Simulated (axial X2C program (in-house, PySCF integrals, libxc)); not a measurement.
**Run report: FrH, relativistic diatomic calculation**

FrH, single determinant with Ω = 0. Computed at this level: B97-3, two-component X2C with atomic mean-field Coulomb and Gaunt terms, Fr dyall-cv3z, H dyall-v3z (cores contracted) (axial X2C program (in-house, PySCF integrals, libxc)).

### Summary

```tsv
quantity	value
outcome	converged
bond length rₑ	2.533 Å
ωₑ	885.4 cm⁻¹
energy at the minimum	−24280.78951 hartree
depth below the fragments	1.78 eV
hardware	1 thread of Arm Neoverse V1, 24 GiB of memory available, shared host
wall time	4.8 s
peak memory	0.67 GiB
```

### Input
```
{"zs": [87, 1], "q": 0, "bas": ["dyall-cv3z", "dyall-v3z"], "levels": ["PBE0", "HF", "B97-3"], "cc": true, "r0": 2.55, "thr": -2.0, "nmax": 90, "npts": 10, "nst": 2, "ntry": 6}
```

The line is the task of a batch: nuclear charges, charge, bases, the levels to run, a first guess of the distance and further settings. This report covers B97-3 with spin-orbit coupling. The log is that of the reference distance 2.517 Å.

Launched within a batch (the task file carries these settings):
```bash
python <driver script> task.json out
```

### Output
```
two-component X2C + atomic mean field  B97-3
basis functions 198  fitting functions 1021  grid points 5074
iter        total energy     max residual
   1     -24280.788877906     1.58e-01
   2     -24280.789442652     3.60e-03
   3     -24280.789480422     1.62e-02
   4     -24280.789495349     4.21e-04
   5     -24280.789495645     1.22e-03
   6     -24280.789496073     5.85e-05
   7     -24280.789496075     3.84e-05
   8     -24280.789496079     2.79e-06
converged
one-electron -33082.70141071  Coulomb 9247.50509340  exact exchange -116.50136689  xc functional -322.40967018  nuclear repulsion 18.29098822  atomic mean-field constant -24.97312993
```

### The points of the curve

```tsv
R (Å)	E (hartree)	dipole (D; origin at the first atom, positive when the second is positive)	highest filled (eV)	lowest empty (eV)
2.190	−24280.780869	−5.68	−4.19	−0.66
2.291	−24280.785594	−6.23	−4.18	−0.71
2.366	−24280.787777	−6.62	−4.17	−0.75
2.442	−24280.789020	−7.00	−4.14	−0.79
2.517	−24280.789496	−7.37	−4.11	−0.83
2.605	−24280.789251	−7.79	−4.07	−0.87
2.693	−24280.788330	−8.20	−4.02	−0.92
2.807	−24280.786382	−8.70	−3.95	−0.98
2.945	−24280.783168	−9.29	−3.87	−1.05
3.146	−24280.777495	−10.10	−3.76	−1.16
```

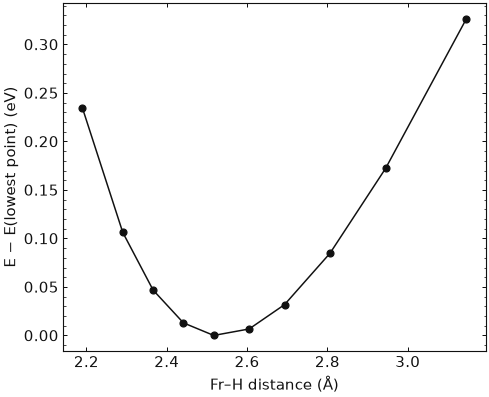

**Figure 1.** Energy at 10 bond lengths, for one set of occupations held fixed; the line joins the points. A polynomial of degree 6 through 9 points gives rₑ = 2.533 Å, ωₑ = 885.4 cm⁻¹, ωₑxₑ = 13 cm⁻¹ and Bₑ = 2.618 cm⁻¹. The minimum lies 1.78 eV below Fr + H, each computed as one determinant at the same level.

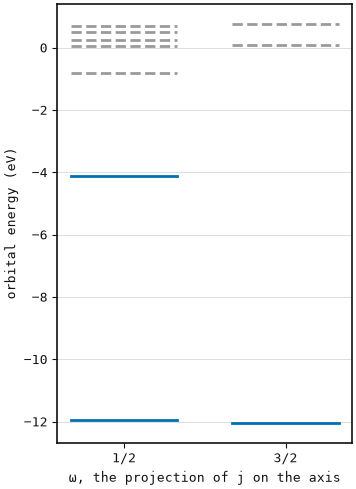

**Figure 2.** Orbital energies near the frontier at 2.52 Å, filled (solid) and empty (dashed); the Kramers partners at −ω are degenerate and not drawn. The highest filled spinor (1/2; 62 % H s, 18 % Fr s) lies at −4.11 eV, the lowest empty one (1/2; 66 % Fr s, 26 % Fr p) at −0.83 eV.
